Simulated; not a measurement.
## As2 (charge −1): geometry relaxation

As2, charge −1, multiplicity 2, computed with wB97X-V/def2-SVP, UKS.

The geometry comes from this level: PBE0-D4/def2-TZVP. Figures and captions count atoms from 1; the log counts them from 0 in places.

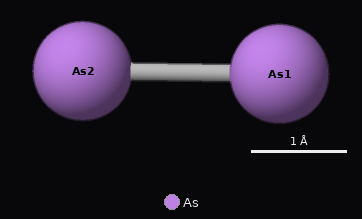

The input geometry (ball-and-stick view, seen at a tilt; atoms are numbered from 1 in the order of the input). Bond lengths as drawn: As–As 2.09 Å.

### The input
```yaml
crystal:
  periodic: [false, false, false]
  atoms:
    - {symbol: As, position_ang: [0.000000, -0.000000, 0.002480]}
    - {symbol: As, position_ang: [-0.000000, 0.000000, 2.091490]}
basis:
  gaussian: {orbitals: def2-SVP}
total_charge: -1
magnetization: {spin_polarized: true, initial_magnetization: 1}
hamiltonian: {xc: {name: wB97X-V}}
relax: {}
```

Hardware: 1 thread of Arm Neoverse V2, 24 GiB of memory available, shared host.

Launch command:
```bash
dft run input.yaml --threads 1 --pin off --max-ram 3480MiB --events-out events.jsonl --progress --plain --runs-dir runs
```

### The program's output
```
The last accepted step is kept in runs//last_step.txt (removed where the run ends without a failure and the disk answers)
Functional definition: wB97X-V
  name "wB97X-V"
  parameter omega = 0.3/bohr
  parameter cx = 0.167
  parameter cx1 = 0.603
  parameter cx2 = 1.194
  parameter css0 = 0.556
  parameter css1 = -0.257
  parameter cos0 = 1.219
  parameter cos1 = -1.850
  parameter b = 6.0
  parameter c = 0.01
  exchange = spin_sum(e_x_unif_sr(omega)*poly(b97_u_x, 1 - cx, cx1, cx2)) + cx*exact_x_sr(omega) + exact_x_lr(omega)
  correlation = spin_sum(e_c_pw_same_spin*poly(b97_u_same, css0, css1))
      + integral(e_c_pw_opposite_spin*poly(b97_u_opposite, cos0, cos1)) + vv10(b, c)
656 factors; integrals over basis functions are off by at most 1.8e-4 eV
159 factors; integrals over basis functions are off by at most 9.6e-7 eV
mean field evaluation 1: about -121655.9645 eV, gradient 1.4e1 eV
mean field evaluation 2: about -121656.3331 eV, gradient 1.1e1 eV
mean field evaluation 4: about -121656.5852 eV, gradient 2.4e-1 eV
mean field evaluation 8: about -121656.5895 eV, gradient 7.1e-3 eV
mean field evaluation 16: about -121656.4148 eV, gradient 1.2e0 eV
mean field -121656.58946033 eV, -4470.7972008689 hartree, gradient 2.1e-5 eV, S^2 0.754507; 1 other end points of the search recorded, 0 dependent functions left out
the calculation of the forces begins
reference -121656.58945934 eV, -4470.7972008328 hartree; 34, 33 occupied and 30, 31 virtual orbitals, 656 factors
relax step   1: F+E_penalty+E_count = -121656.58946033 eV  Δ(F+E_penalty+E_count) = +0.000e0 eV  max|allowed force component| = 1.983e0 eV/Å  Δτ_max = 0.0000 Å  (59 SCF iters, accepted)
these checks for a lower state are left out or cut short: starts, cluster_reference, orbital_swaps, neighbouring_geometries, increment
656 factors; integrals over basis functions are off by at most 1.7e-4 eV
159 factors; integrals over basis functions are off by at most 9.7e-7 eV
mean field -121656.64072248 eV, -4470.7990847183 hartree, gradient 1.0e-5 eV, S^2 0.754665; 0 other end points of the search recorded, 0 dependent functions left out
the calculation of the forces begins
reference -121656.64072148 eV, -4470.7990846817 hartree; 34, 33 occupied and 30, 31 virtual orbitals, 656 factors
relax step   2: F+E_penalty+E_count = -121656.64072248 eV  Δ(F+E_penalty+E_count) = -5.126e-2 eV  max|allowed force component| = 7.840e-1 eV/Å  Δτ_max = 0.0506 Å  (49 SCF iters, accepted)
these checks for a lower state are left out or cut short: starts, cluster_reference, orbital_swaps, neighbouring_geometries, increment
656 factors; integrals over basis functions are off by at most 1.8e-4 eV
159 factors; integrals over basis functions are off by at most 9.6e-7 eV
mean field evaluation 32: about -121656.6538 eV, gradient 2.1e-2 eV
mean field -121656.65384390 eV, -4470.7995669218 hartree, gradient 2.1e-5 eV, S^2 0.754621; 0 other end points of the search recorded, 0 dependent functions left out
the calculation of the forces begins
reference -121656.65384291 eV, -4470.7995668853 hartree; 34, 33 occupied and 30, 31 virtual orbitals, 656 factors
relax step   3: F+E_penalty+E_count = -121656.65384390 eV  Δ(F+E_penalty+E_count) = -1.312e-2 eV  max|allowed force component| = 7.774e-2 eV/Å  Δτ_max = 0.0150 Å  (46 SCF iters, accepted)
these checks for a lower state are left out or cut short: starts, cluster_reference, orbital_swaps, neighbouring_geometries, increment
656 factors; integrals over basis functions are off by at most 1.8e-4 eV
159 factors; integrals over basis functions are off by at most 9.6e-7 eV
mean field -121656.65396405 eV, -4470.7995713370 hartree, gradient 1.5e-5 eV, S^2 0.754617; 0 other end points of the search recorded, 0 dependent functions left out
the calculation of the forces begins
reference -121656.65396306 eV, -4470.7995713006 hartree; 34, 33 occupied and 30, 31 virtual orbitals, 656 factors
relax step   4: F+E_penalty+E_count = -121656.65396405 eV  Δ(F+E_penalty+E_count) = -1.201e-4 eV  max|allowed force component| = 1.643e-3 eV/Å  Δτ_max = 0.0015 Å  (46 SCF iters, accepted)
656 factors; integrals over basis functions are off by at most 1.8e-4 eV
159 factors; integrals over basis functions are off by at most 9.6e-7 eV
mean field evaluation 64: about -121655.6311 eV, gradient 4.0e0 eV
```

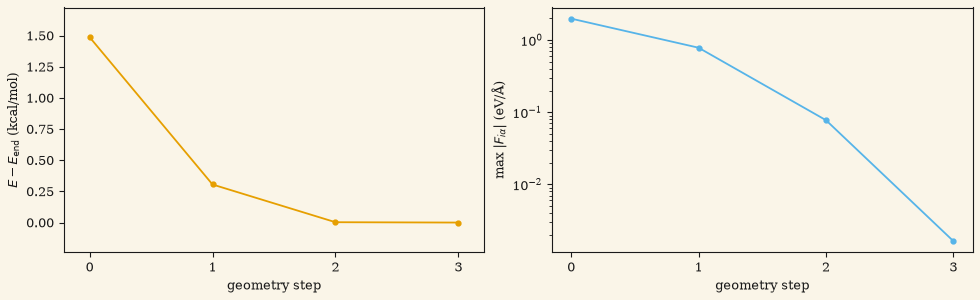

Progress of the relaxation, step by step (the first geometry is step 0 here and step 1 in the log).

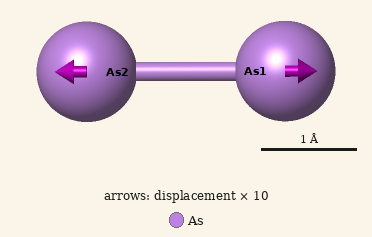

The starting structure with the displacements as pink arrows, magnified 10 times (ball-and-stick view, seen at a tilt). The two geometries are laid on each other by the best rigid fit. Over 3 geometry steps the energy falls by 1.49 kcal/mol. Largest force component: 2 eV/Å at the start, 0.0016 eV/Å at the end. The largest moves after the best rigid fit, 0.034 Å, are those of As1 and As2. Among the contacts that change: As1–As2 2.089 → 2.157 Å. (Atoms are counted from 1 in the order of the input.)

```
mean field -121656.65396405 eV, -4470.7995713370 hartree, gradient 1.5e-5 eV, S^2 0.754617; 3 other end points of the search recorded, 0 dependent functions left out
the calculation of the forces begins
reference -121656.65396306 eV, -4470.7995713006 hartree; 34, 33 occupied and 30, 31 virtual orbitals, 656 factors
Total energy: -121656.65396306 eV, -4470.7995713006 hartree
Atom 0 at    -0.000000    -0.000000    -0.031609 Å, force     0.000000     0.000000     0.001643 eV/Å
Atom 1 at     0.000000     0.000000     2.125579 Å, force     0.000000    -0.000000    -0.001643 eV/Å
Dipole moment:    -0.000000     0.000000     0.000000 e Å
```

### Trajectory as extended XYZ (Å, eV, eV/Å), 4 frames, from step=1 to step=4
```
2
Properties=species:S:1:pos:R:3:forces:R:3 step=1 energy=-121656.58946
As    0.0000    0.0000    0.0025    0.0000   0.0000  -1.9829
As    0.0000    0.0000    2.0915    0.0000   0.0000   1.9829
2
Properties=species:S:1:pos:R:3:forces:R:3 step=2 energy=-121656.64072
As    0.0000    0.0000   -0.0481    0.0000   0.0000   0.7840
As    0.0000    0.0000    2.1421    0.0000   0.0000  -0.7840
2
Properties=species:S:1:pos:R:3:forces:R:3 step=3 energy=-121656.65384
As    0.0000    0.0000   -0.0331    0.0000   0.0000   0.0777
As    0.0000    0.0000    2.1271    0.0000   0.0000  -0.0777
2
Properties=species:S:1:pos:R:3:forces:R:3 step=4 energy=-121656.65396
As    0.0000    0.0000   -0.0316    0.0000   0.0000   0.0016
As    0.0000    0.0000    2.1256    0.0000   0.0000  -0.0016
```

### Results in brief

| quantity | value |
| --- | --- |
| outcome | converged |
| total energy | −4470.799571 hartree |
| basis functions | 64 |
| largest force | 0.002 eV/Å |
| ⟨S²⟩ | 0.755 |
| SCF solution under orbital rotations | stable |
| wall time | 39 s |
| peak memory | 0.27 GiB |
